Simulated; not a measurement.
# Mg2NiS3: what a guessed cell relaxes into, part 2 of 3

The task: take a trial cell of Mg2NiS3 to zero force and stress.

DFT PBE, scalar-relativistic, plane waves, PAW. Earlier steps stand in the parts before.

### 4 Relaxation on the finer mesh

The end of the coarse run is made exact in the group found at a tolerance of 0.06 Å and reduced to its primitive cell.

Input file input.yaml:

```yaml
crystal:
  lattice:
    - [3.6257506212, 0.0, 0.0]
    - [-1.8128753106, 3.1399921458, 0.0]
    - [0.0, 0.0, 8.7615398968]
  atoms:
    - { symbol: Mg, position: [0.3333333333, 0.6666666667, 0.6741438261] }
    - { symbol: Mg, position: [0.6666666667, 0.3333333333, 0.3258561739] }
    - { symbol: Ni, position: [0.0, 0.0, 0.0], spin: 1.45 }
    - { symbol: S, position: [0.0, 0.0, 0.5] }
    - { symbol: S, position: [0.3333333333, 0.6666666667, 0.1484555988], spin: 0.22 }
    - { symbol: S, position: [0.6666666667, 0.3333333333, 0.8515444012], spin: 0.22 }
basis:
  ecutwfc: 420
kpoints:
  mp_grid: { grid: [12, 12, 4] }
hamiltonian:
  xc: pbe
scf:
  occupations: { method: gaussian, width: 0.02 }
output:
  forces: true
  stress: true
  eigenvalues: true
  populations: true
  write_density: true
  write_potential: true
  elf: true
  volumetric_format: npy
magnetization:
  spin_polarized: true
relax:
  adjacent_minimum: "off"
  f_tol: 0.01
  max_steps: 80
  cell: { stress_tol: 0.05 }
```

Started as:

```bash
$ dft run input.yaml --threads 1 --pin off --max-ram 2560MiB --backend cpu --events-out ev --progress --plain --runs-dir out
```

Output:

```text
Warning: RAYON_NUM_THREADS=1 ignored (pool sized by the plan → 1); use --threads N
[... 10 set-up lines as earlier in the session ...]
Crystal: 6 atoms, lattice volume = 99.749 Å³
Basis set: ecut = 420 eV, 1937 PW (Γ), exchange–correlation on 50×50×120 points (8 copies of the dense FFT grid, shifted against one another)
Bands: 35, of which v1, the nominal top of the filled ones, is band 28 counted from 1 (27 counted from 0)
[... 1 set-up line as earlier in the session ...]
Space group: P-3m1 (ITA 164), of the structure as read, at distance tolerance 4.6e-5 Å
Magnetic group: BNS 164.85 (UNI 1315), of the structure as read, at distance tolerance 4.6e-5 Å
k-points: 69 of 576
[... 7 set-up lines as earlier in the session ...]
Initial density: superposition of atomic densities (chi_scale 0.1, normalization cell, long waves kept (reshape's long-wave potential 0.64 eV rms))
Starting moments: Σ|m| = 1.89 μB on 3 of 6 sites
[... 2 set-up lines as earlier in the session ...]
SCF iter   1: F=—  HF=-12397.607511 eV  |F-HF|=—  |Δ(HF+E_count)|=         —  Δρ=3.58e-2 (↑2.71e-2 ↓3.58e-2)  dr2=4.77e0  dr2_m=1.88e-1  M=1.864 μB ∫|m|=1.870 μB  β_m=0.30  ethr=3.10e-3  ⟨swp⟩=6.5  Hψ=19200  notcnv=0
Mixer restart at iter 1: flushing history
preconditioner: auto → Kerker (q_TF=auto, 2.478 Å⁻¹)  [metal: Δε(μ)=0.003 eV  Ē_g=8.501 eV  σ=0.020 eV  W_gap=0.08  n_scr=36 (ndim 8)  ℏωp=21.0 eV  f_vac=0.000  D(μ)=2.01/eV (n_scr^D=4)]
spin=Collinear: Kerker preconditioning applied to the charge; magnetization (m = ρ↑ − ρ↓) channel mixes plain (no charge-response kernel on spin).
SCF iter   2: F=—  HF=-12398.200264 eV  |F-HF|=—  |Δ(HF+E_count)|=   5.93e-1  Δρ=2.51e-2 (↑1.68e-2 ↓2.51e-2)  dr2=2.80e0  dr2_m=1.07e-1  M=1.891 μB ∫|m|=1.902 μB  β_m=0.58  ethr=3.10e-3  ⟨swp⟩=2.0  Hψ=7131  notcnv=0  defer=274
preconditioner: auto → Resta (q_TF=auto, 2.478 Å⁻¹)  ε∞=7.0  [insulator: Δε(μ)=0.047 eV  Ē_g=8.604 eV  σ=0.020 eV  W_gap=0.89  n_scr=36 (ndim 8)  ℏωp=21.0 eV  f_vac=0.000  D(μ)=0.65/eV (n_scr^D=2)  ε∞_Penn≈7.0]
spin=Collinear: Resta preconditioning applied to the charge; magnetization (m = ρ↑ − ρ↓) channel mixes plain (no charge-response kernel on spin).
SCF iter   3: F=—  HF=-12399.185245 eV  |F-HF|=—  |Δ(HF+E_count)|=   9.85e-1  Δρ=1.94e-2 (↑1.56e-2 ↓1.94e-2)  dr2=8.30e-1  dr2_m=9.24e-3  M=1.987 μB ∫|m|=2.019 μB  β_m=0.48  ethr=3.10e-3  ⟨swp⟩=3.3  Hψ=7870  notcnv=0  defer=277
SCF iter   4: F=—  HF=-12399.179021 eV  |F-HF|=—  |Δ(HF+E_count)|=   6.22e-3  Δρ=3.86e-3 (↑3.67e-3 ↓3.86e-3)  dr2=9.45e-2  dr2_m=1.68e-3  M=2.000 μB ∫|m|=2.046 μB  β_m=0.69  ethr=1.48e-3  ⟨swp⟩=2.6  Hψ=10505  notcnv=0  defer=253
SCF iter   5: F=—  HF=-12399.173954 eV  |F-HF|=—  |Δ(HF+E_count)|=         —  Δρ=1.34e-3 (↑1.34e-3 ↓1.04e-3)  dr2=8.38e-3  dr2_m=1.55e-4  M=2.000 μB ∫|m|=2.059 μB  β_m=0.69  ethr=1.69e-4  ⟨swp⟩=3.2  Hψ=8061  notcnv=0  defer=259
Mixer restart at iter 5: flushing history
SCF iter   6: F=—  HF=-12399.173461 eV  |F-HF|=—  |Δ(HF+E_count)|=   4.92e-4  Δρ=9.35e-4 (↑5.98e-4 ↓9.35e-4)  dr2=3.91e-3  dr2_m=7.35e-5  M=2.000 μB ∫|m|=2.059 μB  β_m=0.84  ethr=1.50e-5  ⟨swp⟩=2.0  Hψ=7017  notcnv=0  defer=261
SCF iter   7: F=—  HF=-12399.173768 eV  |F-HF|=—  |Δ(HF+E_count)|=   3.07e-4  Δρ=1.63e-3 (↑1.11e-3 ↓1.63e-3)  dr2=5.67e-3  dr2_m=7.81e-5  M=2.000 μB ∫|m|=2.060 μB  β_m=0.69  ethr=6.99e-6  ⟨swp⟩=2.1  Hψ=9183  notcnv=0  defer=261
SCF iter   8: F=—  HF=-12399.172660 eV  |F-HF|=—  |Δ(HF+E_count)|=   1.11e-3  Δρ=1.37e-4 (↑8.80e-5 ↓1.37e-4)  dr2=1.02e-4  dr2_m=6.60e-6  M=2.000 μB ∫|m|=2.060 μB  β_m=0.84  ethr=6.99e-6  ⟨swp⟩=2.0  Hψ=9126  notcnv=0  defer=265
SCF iter   9: F=—  HF=-12399.172651 eV  |F-HF|=—  |Δ(HF+E_count)|=   8.45e-6  Δρ=4.63e-5 (↑3.18e-5 ↓4.63e-5)  dr2=4.50e-6  dr2_m=7.44e-8  M=2.000 μB ∫|m|=2.060 μB  β_m=0.92  ethr=1.82e-7  ⟨swp⟩=2.1  Hψ=6916  notcnv=0  defer=265
SCF iter  10: F=—  HF=-12399.172684 eV  |F-HF|=—  |Δ(HF+E_count)|=   3.29e-5  Δρ=2.46e-5 (↑1.41e-5 ↓2.46e-5)  dr2=1.05e-6  dr2_m=3.27e-8  M=2.000 μB ∫|m|=2.060 μB  β_m=0.94  ethr=8.03e-9  ⟨swp⟩=2.9  Hψ=9032  notcnv=0  defer=265
SCF iter  11: F=—  HF=-12399.172684 eV  |F-HF|=—  |Δ(HF+E_count)|=   7.10e-8  Δρ=9.49e-6 (↑3.37e-6 ↓9.49e-6)  dr2=1.39e-7  dr2_m=1.05e-8  M=2.000 μB ∫|m|=2.060 μB  β_m=0.97  ethr=1.87e-9  ⟨swp⟩=2.9  Hψ=8670  notcnv=0  defer=265
SCF iter  12: F=—  HF=-12399.172684 eV  |F-HF|=—  |Δ(HF+E_count)|=   2.34e-8  Δρ=6.48e-6 (↑3.10e-6 ↓6.48e-6)  dr2=7.09e-8  dr2_m=3.02e-9  M=2.000 μB ∫|m|=2.060 μB  β_m=0.98  ethr=2.48e-10  ⟨swp⟩=1.4  Hψ=6088  notcnv=0  defer=265
SCF iter  13: F=-12399.172684 eV  HF=-12399.172684 eV  |F-HF|=3.43e-9  |Δ(HF+E_count)|=   1.09e-8  Δρ=2.10e-6 (↑2.34e-7 ↓2.10e-6)  dr2=4.75e-9  dr2_m=8.67e-10  M=2.000 μB ∫|m|=2.060 μB  ethr=1.27e-10  ⟨swp⟩=12.2  Hψ=32951  notcnv=0
SCF 1 converged in 13 iterations: F = -12399.172684 eV  dr2 = 4.75e-9
relax step   1: F+E_penalty+E_count = -12399.17268396 eV  Δ(F+E_penalty+E_count) = +0.000e0 eV  max|allowed force component| = 1.439e-2 eV/Å  Δτ_max = 0.0000 Å  P = -0.003 GPa  Ω = 99.749 Å³  (13 SCF iters, dr2 threshold 1.00e-7 eV, accepted)
Crystal: 6 atoms, lattice volume = 99.733 Å³
Initial density: handed on by an earlier stage of this run
Starting moments: Σ|m| = 1.89 μB on 3 of 6 sites; this step starts from the density that it was given
Initial wavefunctions: those handed on with the density
iter 1 solved again at ethr=3.17e-8 eV; its pass at ethr=3.10e-3 eV (dr2=1.77e-5 eV) is discarded
SCF iter   1: F=—  HF=-12399.172715 eV  |F-HF|=—  |Δ(HF+E_count)|=         —  Δρ=9.17e-5 (↑8.76e-5 ↓9.17e-5)  dr2=1.81e-5  dr2_m=1.74e-7  M=2.000 μB ∫|m|=2.060 μB  β_m=0.65  ethr=3.17e-8  ⟨swp⟩=2.9  Hψ=22557  notcnv=0
preconditioner: auto → Resta (q_TF=auto, 2.478 Å⁻¹)  ε∞=6.3  [insulator: Δε(μ)=0.203 eV  Ē_g=9.139 eV  σ=0.020 eV  W_gap=1.00  n_scr=36 (ndim 8)  ℏωp=21.0 eV  f_vac=0.000  D(μ)=0.00/eV (n_scr^D=0)  ε∞_Penn≈6.3]
spin=Collinear: Resta preconditioning applied to the charge; magnetization (m = ρ↑ − ρ↓) channel mixes plain (no charge-response kernel on spin).
SCF iter   2: F=—  HF=-12399.172714 eV  |F-HF|=—  |Δ(HF+E_count)|=   1.75e-6  Δρ=5.06e-5 (↑4.58e-5 ↓5.06e-5)  dr2=5.04e-6  dr2_m=5.35e-8  M=2.000 μB ∫|m|=2.060 μB  β_m=0.54  ethr=3.17e-8  ⟨swp⟩=2.7  Hψ=7903  notcnv=0
SCF iter   3: F=—  HF=-12399.172714 eV  |F-HF|=—  |Δ(HF+E_count)|=   6.41e-7  Δρ=3.03e-5 (↑3.03e-5 ↓2.63e-5)  dr2=1.98e-6  dr2_m=2.17e-8  M=2.000 μB ∫|m|=2.060 μB  β_m=0.54  ethr=8.99e-9  ⟨swp⟩=2.0  Hψ=8683  notcnv=0
SCF iter   4: F=—  HF=-12399.172714 eV  |F-HF|=—  |Δ(HF+E_count)|=   2.03e-8  Δρ=1.40e-5 (↑5.70e-6 ↓1.40e-5)  dr2=4.11e-7  dr2_m=2.97e-8  M=2.000 μB ∫|m|=2.060 μB  β_m=0.77  ethr=3.53e-9  ⟨swp⟩=2.9  Hψ=8489  notcnv=0
SCF iter   5: F=—  HF=-12399.172715 eV  |F-HF|=—  |Δ(HF+E_count)|=   1.98e-7  Δρ=4.67e-6 (↑1.38e-6 ↓4.67e-6)  dr2=3.82e-8  dr2_m=5.31e-9  M=2.000 μB ∫|m|=2.060 μB  β_m=0.88  ethr=7.34e-10  ⟨swp⟩=2.0  Hψ=6566  notcnv=0
SCF iter   6: F=—  HF=-12399.172715 eV  |F-HF|=—  |Δ(HF+E_count)|=   6.90e-9  Δρ=9.76e-7 (↑9.76e-7 ↓8.11e-7)  dr2=1.60e-9  dr2_m=1.26e-11  M=2.000 μB ∫|m|=2.060 μB  β_m=0.94  ethr=6.83e-11  ⟨swp⟩=2.0  Hψ=6781  notcnv=0
SCF iter   7: F=-12399.172715 eV  HF=-12399.172715 eV  |F-HF|=1.39e-9  |Δ(HF+E_count)|=  3.11e-10  Δρ=1.05e-6 (↑2.79e-7 ↓1.05e-6)  dr2=1.44e-9  dr2_m=1.46e-10  M=2.000 μB ∫|m|=2.060 μB  ethr=2.86e-12  ⟨swp⟩=4.3  Hψ=25003  notcnv=0
SCF 2 converged in 7 iterations: F = -12399.172715 eV  dr2 = 1.44e-9
relax step   2: F+E_penalty+E_count = -12399.17271456 eV  Δ(F+E_penalty+E_count) = -3.060e-5 eV  max|allowed force component| = 4.006e-3 eV/Å  Δτ_max = 0.0021 Å  P = +0.007 GPa  Ω = 99.733 Å³  energy of the carried Pulay correction = +1.477e-6 eV  (7 SCF iters, dr2 threshold 1.29e-8 eV, accepted)
Initial wavefunctions: pseudopotential atomic-orbital guess (no wavefunctions were taken with the density)
iter 1 solved again at ethr=7.68e-8 eV; its pass at ethr=3.10e-3 eV (dr2=4.30e-5 eV) is discarded
SCF iter   1: F=—  HF=-12399.172715 eV  |F-HF|=—  |Δ(HF+E_count)|=         —  Δρ=8.98e-7 (↑5.24e-7 ↓8.98e-7)  dr2=1.65e-9  dr2_m=5.82e-11  M=2.000 μB ∫|m|=2.060 μB  β_m=0.65  ethr=7.68e-8  ⟨swp⟩=3.0  Hψ=34164  notcnv=0
eigensolver tolerance schedule: the retry pair's looser diagonalisation over-reported the residual by 25990.35 of it (diagonalisation noise at 1.81 of the residual, at the tolerance the schedule requests for it); recorded, not acted on — ethr = c·dr2/N_el stays at c = 1.0e-1
preconditioner: auto → Resta (q_TF=auto, 2.478 Å⁻¹)  ε∞=6.3  [insulator: Δε(μ)=0.203 eV  Ē_g=9.138 eV  σ=0.020 eV  W_gap=1.00  n_scr=36 (ndim 8)  ℏωp=21.0 eV  f_vac=0.000  D(μ)=0.00/eV (n_scr^D=0)  ε∞_Penn≈6.3]
spin=Collinear: Resta preconditioning applied to the charge; magnetization (m = ρ↑ − ρ↓) channel mixes plain (no charge-response kernel on spin).
SCF iter   2: F=—  HF=-12399.172713 eV  |F-HF|=—  |Δ(HF+E_count)|=   1.89e-6  Δρ=1.28e-6 (↑9.92e-7 ↓1.28e-6)  dr2=3.37e-9  dr2_m=2.89e-11  M=2.000 μB ∫|m|=2.060 μB  β_m=0.30  ethr=2.95e-12  ⟨swp⟩=3.0  Hψ=11076  notcnv=0
SCF iter   3: F=—  HF=-12399.172713 eV  |F-HF|=—  |Δ(HF+E_count)|=   1.08e-9  Δρ=4.05e-7 (↑2.39e-7 ↓4.05e-7)  dr2=3.45e-10  dr2_m=9.48e-12  M=2.000 μB ∫|m|=2.060 μB  β_m=0.45  ethr=2.95e-12  ⟨swp⟩=2.0  Hψ=8272  notcnv=0
SCF iter   4: F=—  HF=-12399.172713 eV  |F-HF|=—  |Δ(HF+E_count)|=  8.19e-11  Δρ=1.51e-7 (↑1.03e-7 ↓1.51e-7)  dr2=6.17e-11  dr2_m=1.50e-12  M=2.000 μB ∫|m|=2.060 μB  β_m=0.73  ethr=1.00e-12  ⟨swp⟩=2.0  Hψ=5336  notcnv=0
SCF iter   5: F=—  HF=-12399.172713 eV  |F-HF|=—  |Δ(HF+E_count)|=  1.09e-11  Δρ=9.40e-8 (↑2.51e-8 ↓9.40e-8)  dr2=8.85e-12  dr2_m=1.90e-12  M=2.000 μB ∫|m|=2.060 μB  β_m=0.86  ethr=1.00e-12  ⟨swp⟩=1.0  Hψ=4830  notcnv=0
SCF iter   6: F=—  HF=-12399.172713 eV  |F-HF|=—  |Δ(HF+E_count)|=  4.18e-11  Δρ=2.25e-7 (↑1.39e-8 ↓2.25e-7)  dr2=6.12e-11  dr2_m=1.06e-11  M=2.000 μB ∫|m|=2.060 μB  β_m=0.91  ethr=1.00e-12  ⟨swp⟩=1.0  Hψ=4830  notcnv=0
SCF iter   7: F=-12399.172713 eV  HF=-12399.172713 eV  |F-HF|=1.09e-11  |Δ(HF+E_count)|=  5.46e-12  Δρ=8.84e-8 (↑1.29e-8 ↓8.84e-8)  dr2=1.11e-11  dr2_m=1.56e-12  M=2.000 μB ∫|m|=2.060 μB  ethr=1.00e-12  ⟨swp⟩=3.8  Hψ=18370  notcnv=0
SCF 3 converged in 7 iterations: F = -12399.172713 eV  dr2 = 1.11e-11
relax step   3: F+E_penalty+E_count = -12399.17271335 eV  Δ(F+E_penalty+E_count) = +1.206e-6 eV  max|allowed force component| = 4.009e-3 eV/Å  Δτ_max = 0.0000 Å  P = +0.007 GPa  Ω = 99.733 Å³  stress off target by 2.51e-2 GPa  SCF on the basis re-selected at this cell (its energy is not comparable with the rows above)  (7 SCF iters)
basis re-selected at this cell: Δ(F+E_penalty+E_count) = +1.206e-6 eV, ΔP = -0.000 GPa vs the last step (what re-selecting the basis moved, of the pressure what is left beyond the Pulay correction that the steps carried, after the strain that the cell walked since its last selection, with what the two solves' SCF thresholds leave and, on support functions, any second-order correction that the steps lacked; it is no measure of the basis error at this ecutwfc). This SCF's stress stands 2.51e-2 GPa from its target on what of the cell is left free (relax.cell.stress_tol is 5.00e-2 GPa) and its largest allowed force component is 4.01e-3 eV/Å (relax.f_tol is 1.00e-2 eV/Å): within both
SCF converged after 7 iterations
Magnetization: 2.0000 μB (29.0000 up, 27.0000 down)
Absolute magnetization: 2.0594 μB (∫|ρ↑−ρ↓|, with the PAW one-centre terms)
Spin contamination: 0.0046 ħ² per cell (⟨S²⟩ above its minimum at these occupations)
Per-site moments (μB) at R_I (Å): [(0.02523008787191511, 1.067949064180391), (0.025230087871915104, 1.067949064180391), (1.3186304606199482, 1.0168493777785845), (0.028376414880022866, 1.067949064180391), (0.2011359195267178, 1.0168493777785848), (0.20113591952671755, 1.0168493777785845)]
Free energy (F): -12399.172713 eV
Harris-Foulkes:  -12399.172713 eV  (|F-HF|=1.09e-11)
Internal energy: -12399.172713 eV  (E = F + TS)
E sigma→0 (E₀):  -12399.172713 eV
Fermi energy:    8.624248 eV
--- Per-component energies (eV) ---
  E_band       = -1074.573144
  E_kinetic    = 756.139388
  E_local      = -8665.726775  (includes V_loc(G=0)·N_el)
  E_nonlocal   = 917.208394
  E_hartree    = 3485.147258
  E_xc         = -435.351454
  E_vxc        = -448.175405  (∫ρ·V_xc dr)
  E_paw        = -4020.354849  (= ΣΔE_a)
  E_vpaw       = -604.313520  (= ΣTr[D̂ρ^β])
  E_aug_tail   = 0.000538  (compensation charges beyond the density's cutoff)
  E_ewald      = -4436.235214
  E_smearing   = -0.000000  (= −TS)
  E_closure    = 0.000000  (closes the sum)
  Σ components = -12399.172713   (vs F -12399.172713, Δ=0.00e0)
--- Forces (eV/Å), atoms counted from 1 ---
  atom   1  Mg    -0.00000000    -0.00000000     0.00400931
  atom   2  Mg     0.00000000     0.00000000    -0.00400931
  atom   3  Ni     0.00000000     0.00000000     0.00000000
  atom   4  S      0.00000000     0.00000000     0.00000000
  atom   5  S      0.00000000    -0.00000000     0.00043147
  atom   6  S      0.00000000     0.00000000    -0.00043147
  max |Σ_I F_I| component: 2.46e-18 eV/Å
--- Stress (GPa, compression-positive) ---
       -0.002016       0.000000      -0.000000
        0.000000      -0.002016       0.000000
       -0.000000       0.000000       0.025094
  P = ⅓ Tr σ = 0.0070 GPa (0.070 kbar)
--- Band table (eV; the first three rows and the last of 138) ---
  k-point 0 ↑: bands = ["-95.6580", "-67.2259", "-67.2257", "-56.0496", "-56.0356", "-56.0356", "-33.9831", "-33.9799", "-33.9788", "-33.9788", "-33.9784", "-33.9784", "-5.5613", "-4.5371", "-4.3243", "3.2177", "3.5938", "4.4602", "4.4602", "6.2135", "6.2135", "6.6836", "7.0959", "7.0959", "7.5059", "7.5059", "7.6333", "8.4859", "8.4859", "11.5034", "12.4974", "12.6460", "14.8091", "14.8091", "15.2112"]
  k-point 1 ↑: bands = ["-95.6580", "-67.2259", "-67.2257", "-56.0496", "-56.0356", "-56.0356", "-33.9831", "-33.9799", "-33.9788", "-33.9788", "-33.9784", "-33.9784", "-5.5049", "-4.8088", "-4.0860", "2.6120", "4.4596", "4.4596", "4.4910", "6.2134", "6.2134", "6.6026", "7.1454", "7.1454", "7.1980", "7.4380", "7.4380", "8.5053", "8.5053", "11.9484", "12.3396", "12.8497", "14.5880", "14.5880", "15.2588"]
  k-point 2 ↑: bands = ["-95.6580", "-67.2259", "-67.2257", "-56.0496", "-56.0356", "-56.0356", "-33.9831", "-33.9799", "-33.9788", "-33.9788", "-33.9784", "-33.9784", "-5.4217", "-5.0001", "-3.9542", "2.3298", "4.4590", "4.4590", "5.3748", "6.1051", "6.2133", "6.2133", "6.9010", "7.2432", "7.2432", "7.3229", "7.3229", "8.5236", "8.5236", "12.1906", "12.6720", "12.8126", "14.4667", "14.4667", "14.7053"]
  k-point 68 ↓: bands = ["-93.9963", "-67.2163", "-67.2163", "-54.4255", "-54.4197", "-54.4197", "-33.9733", "-33.9729", "-33.9729", "-33.9722", "-33.9691", "-33.9691", "-3.5746", "-3.5505", "-3.5505", "3.2423", "3.4553", "3.4553", "4.5642", "4.5642", "5.0191", "5.7210", "5.7210", "5.7232", "7.2234", "7.5694", "7.5694", "8.8829", "8.8829", "13.3010", "13.3010", "13.3953", "14.3486", "14.8537", "14.8537"]
--- Relaxed structure (2 steps of the walk, 2 accepted, 1 SCFs on fresh bases) ---
  F+E_penalty+E_count = -12399.17271335 eV   max|allowed force component| = 4.009e-3 eV/Å   (the final SCF, on the basis selected at the relaxed cell)
  cell:  # Å, volume = 99.7333 Å³
    - [3.6262221114780955, 0.0, -7.601536756780728e-20]
    - [-1.8131110557390477, 3.1404004683048776, 3.800768378390503e-20]
    - [-1.8368932265097419e-19, 1.9405165226171176e-33, 8.757918762368346]
  atoms:
    - { symbol: Mg, position: [0.33333333333333326, 0.6666666666666665, 0.6739020528667303] }
    - { symbol: Mg, position: [0.6666666666666665, 0.33333333333333326, 0.3260979471332697] }
    - { symbol: Ni, position: [2.424176227646039e-36, -5.1112918307236385e-36, 4.124853945980776e-21] }
    - { symbol: S, position: [-3.009265538105056e-36, -5.111291830723653e-36, 0.5] }
    - { symbol: S, position: [0.33333333333333326, 0.6666666666666665, 0.14859087327831774] }
    - { symbol: S, position: [0.6666666666666665, 0.33333333333333326, 0.8514091267216825] }
--- Löwdin populations: 6 sites ---
  site symbol       q [e]    m [muB]
     0     Mg      8.5609     0.0188
     1     Mg      8.5609     0.0188
     2     Ni     17.2086     1.2557
     3      S      7.2854     0.0359
     4      S      6.9525     0.3211
     5      S      6.9525     0.3211
  spilling = 0.008553 (of n_electrons = 56.000000)
```

Run time: 74 s. Hardware: 1 thread of Intel Xeon Platinum 8488C (Sapphire Rapids), shared host; peak memory 0.7 GiB.

Relaxation path:

| step | E - E(step 1) (eV/cell) | largest force component (eV/Å) | pressure (GPa) | volume (Å³) |
| --- | --- | --- | --- | --- |
| 1 | 0.0000 | 0.0144 | 0.00 | 99.75 |
| 2 | 0.0000 | 0.0040 | 0.01 | 99.73 |
| 3 | 0.0000 | 0.0040 | 0.01 | 99.73 |

Step 1 is the start. Step 3 repeats the geometry before it on a plane-wave basis chosen anew for that cell, so its energy need not be comparable with the rows above.

|  | before | after | change |
| --- | --- | --- | --- |
| a (Å) | 3.626 | 3.626 | 0.0 % |
| b (Å) | 3.626 | 3.626 | 0.0 % |
| c (Å) | 8.762 | 8.758 | 0.0 % |
| volume (Å³/atom) | 16.62 | 16.62 | 0.0 % |
| shortest distance (Å) | 2.465 | 2.465 | 0.0 % |
| space group (0.01 Å) | P-3m1 | P-3m1 | same |

The run keeps the 12 symmetry operations of the start, so it could not have lowered the symmetry.

Per atom:

```tsv
atom	moment in the atom's sphere (μB)	Löwdin electrons
Mg1	0.03	8.56
Mg2	0.03	8.56
Ni3	1.32	17.21
S4	0.03	7.29
S5	0.20	6.95
S6	0.20	6.95
```

The Löwdin counts miss 0.48 of the 56 electrons, which the atomic orbitals do not span, so they are no charges.

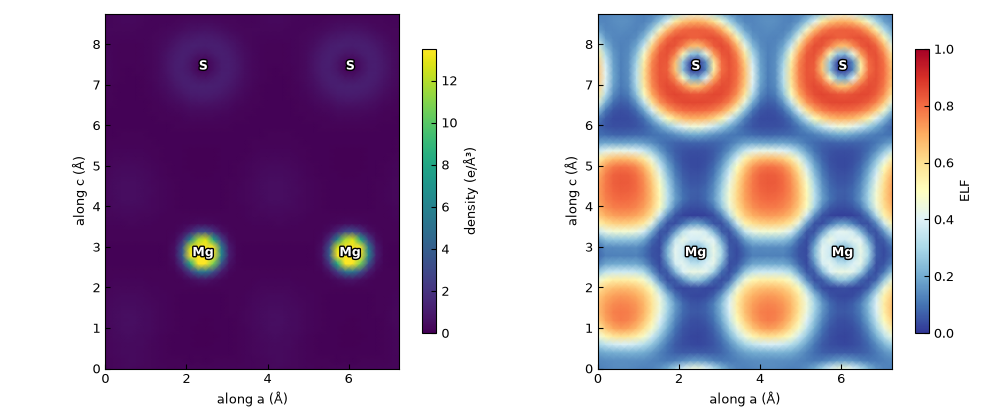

Density (left) and ELF (right) in a lattice plane of the grid's cell (edges 3.63 and 8.76 Å, at 0.333 of the third edge), which holds Mg and S. Only atoms in the plane are labelled; the density scale stops at 13.50 e/Å³. Both are smooth fields of the valence electrons: close to the nuclei they are not physical.

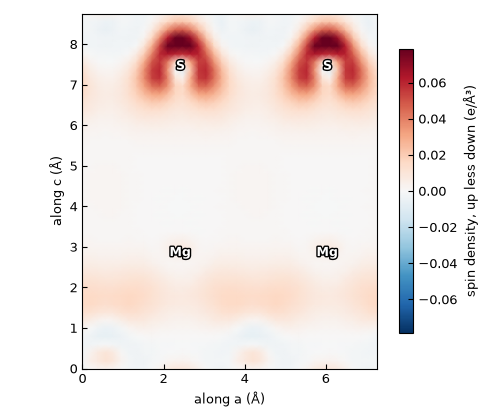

Spin density in a lattice plane of the grid's cell (edges 3.63 and 8.76 Å, at 0.333 of the third edge), which holds Mg and S.

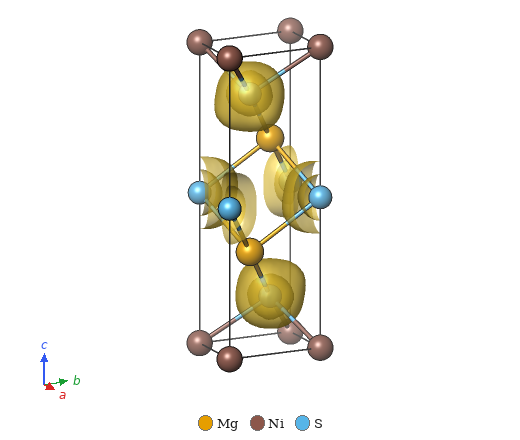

Surface of ELF = 0.81, drawn in one cell.

The highest ELF values outside the cores: 0.87 in the shell around S, 0.9 Å from S.

(Continued in part 3 of 3.)
